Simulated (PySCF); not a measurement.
C4H6O2Si

Input file:

```
{"job": {"kind": "uv", "xc": "wB97X-D", "basis": "def2-SVPD", "nstates": 8, "ntriplets": 3}, "charge": 0, "multiplicity": 1}
O     -0.005824     3.149394    -0.597238
C     -0.275130     2.043188    -0.379508
C     -0.576692     0.796359    -0.134329
C     -1.602036     0.096122    -0.891910
O     -1.890984    -1.061164    -0.709834
C      0.135809     0.015418     0.944192
Si     1.339449    -1.269065     0.190742
H     -2.115057     0.708440    -1.653155
H      0.663343     0.697531     1.609985
H     -0.625809    -0.499276     1.530214
H      0.655564    -2.137628    -0.755980
H      2.399874    -0.515406    -0.486969
H      1.893104    -2.023429     1.316064
```

Command:

```sh
OMP_NUM_THREADS=1 python probes_run.py task.json out
```

Geometry: GFN2-xTB.

These are results of wB97X-D/def2-SVPD, SCF density, gas phase in PySCF 2.14.0, not measurements.

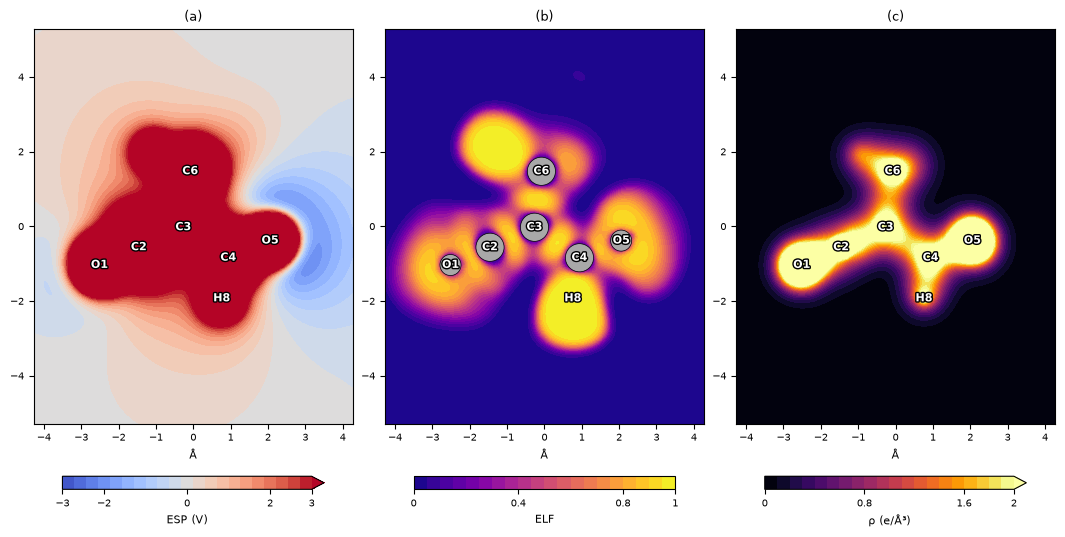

Figure 1. (a) electrostatic potential; (b) ELF; (c) electron density on the plane of atoms C2, C3 and C4. Grey discs cover the atomic cores in the ELF map.

What does the map show?

Answer.
- The section cuts through O, C and H sites.
- C–O (1.16 Å): ρ at the midpoint is about 3.7 e/Å³; the ELF peaks at about 0.85 between the atoms: a multiple bond.
- C–C (1.31 Å): ρ is about 2.3 e/Å³ halfway; the ELF peaks at about 0.90 between the atoms; a multiple bond.
- C–H (1.10 Å): ρ at the midpoint is about 2 e/Å³; the ELF climbs to about 1 towards the hydrogen, as it does in any bond to H (an ordinary covalent bond to hydrogen).
- C–O (1.21 Å): the density is about 3.3 e/Å³ at the midpoint; the ELF peaks at about 0.85 between the atoms; a multiple bond.
- C–C (1.45 Å): the density is about 1.9 e/Å³ at the midpoint; the ELF peaks at about 0.95 between the atoms; localised, covalent bonding.
- The ELF also peaks beside O1 and O5, away from the bonds: lone-pair regions.
- In this plane, outside the dense part of the molecule, the potential is most negative (−2.0 V) near O5.

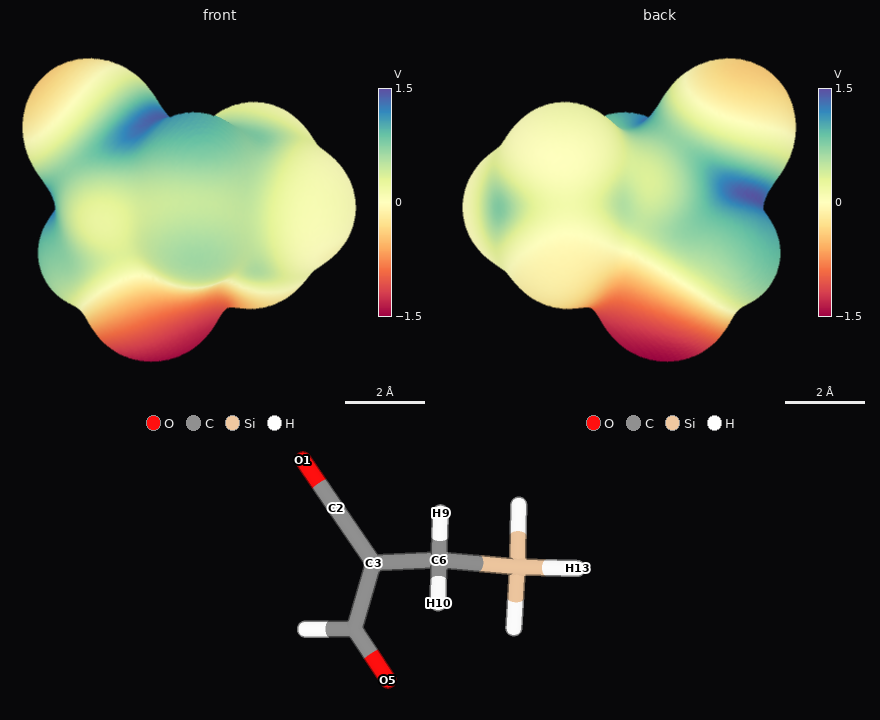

Figure 2. The electrostatic potential painted on the density surface at 0.001 e/bohr³, seen from the front and from behind; red is negative and blue positive. The bare structure is drawn below in the same view.

Where is the surface potential most negative and most positive?

Answer. The most negative region (about −1.5 V) lies over O5, the most positive (about +1.4 V) over C2. O5 is a likely acceptor of a hydrogen bond.

How polar is the molecule by this calculation?

Answer. Its dipole moment is 1.90 D.

Timing: the TDDFT wB97X-D/def2-SVPD run behind this (13 atoms in its input) took 42 s (wall time) on one thread of Arm Neoverse V2, with a peak memory of 0.84 GiB. The host was shared with other jobs, which can slow a run.
